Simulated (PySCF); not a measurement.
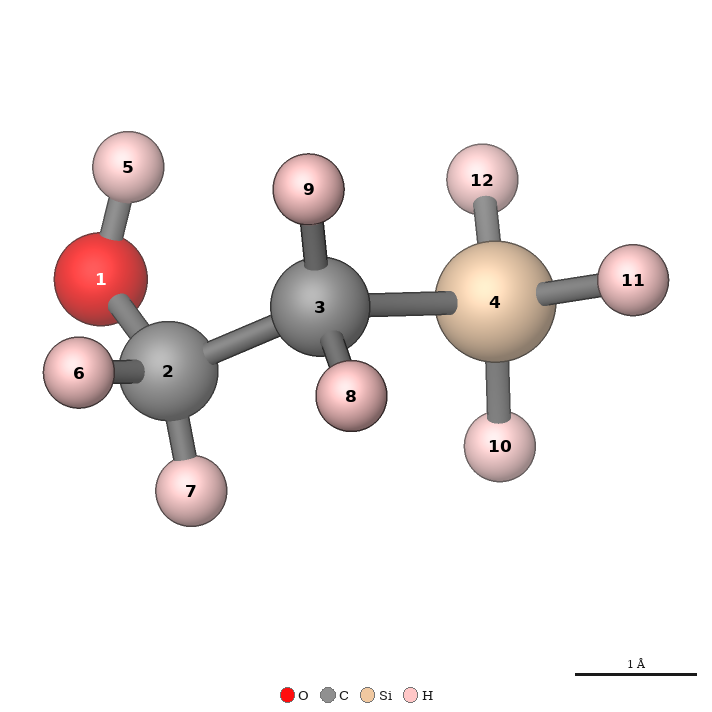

Orthographic view. Depth is shown by fading: the farther an atom, the more it takes the colour of the background. Geometry: a frame of a GFN2-xTB molecular-dynamics simulation, not a minimum.

Write a MOL file (V2000) with the atoms in numerical order, bonds sorted by atom number with the orders drawn, and coordinates in the frame of the picture: x right, y up, z towards the viewer, origin at the mean position.

```
C2H8OSi
                    3D

 12 11  0  0  0  0  0  0  0  0999 V2000
   -1.7600    0.3000   -0.9400 O   0  0  0  0  0  0  0  0  0  0  0  0
   -1.2000   -0.4700    0.1200 C   0  0  0  0  0  0  0  0  0  0  0  0
    0.0600    0.0700    0.7400 C   0  0  0  0  0  0  0  0  0  0  0  0
    1.5100    0.1100   -0.5100 Si  0  0  0  0  0  4  0  0  0  0  0  0
   -1.5400    1.2300   -0.6800 H   0  0  0  0  0  0  0  0  0  0  0  0
   -1.9500   -0.4800    0.9500 H   0  0  0  0  0  0  0  0  0  0  0  0
   -1.0100   -1.4600   -0.0700 H   0  0  0  0  0  0  0  0  0  0  0  0
    0.3200   -0.6700    1.5200 H   0  0  0  0  0  0  0  0  0  0  0  0
   -0.0400    1.0400    1.3000 H   0  0  0  0  0  0  0  0  0  0  0  0
    1.5500   -1.0900   -1.2700 H   0  0  0  0  0  0  0  0  0  0  0  0
    2.6600    0.2900    0.3400 H   0  0  0  0  0  0  0  0  0  0  0  0
    1.4000    1.1200   -1.4900 H   0  0  0  0  0  0  0  0  0  0  0  0
  1  2  1  0
  1  5  1  0
  2  3  1  0
  2  6  1  0
  2  7  1  0
  3  4  1  0
  3  8  1  0
  3  9  1  0
  4 10  1  0
  4 11  1  0
  4 12  1  0
M  END
```

Run time: the PBE0/pcSseg-1 NMR shielding run behind this (12 atoms in its input) took 6 s of wall time on one thread of Arm Neoverse V1, with a peak memory of 0.56 GiB. The host was shared with other jobs.
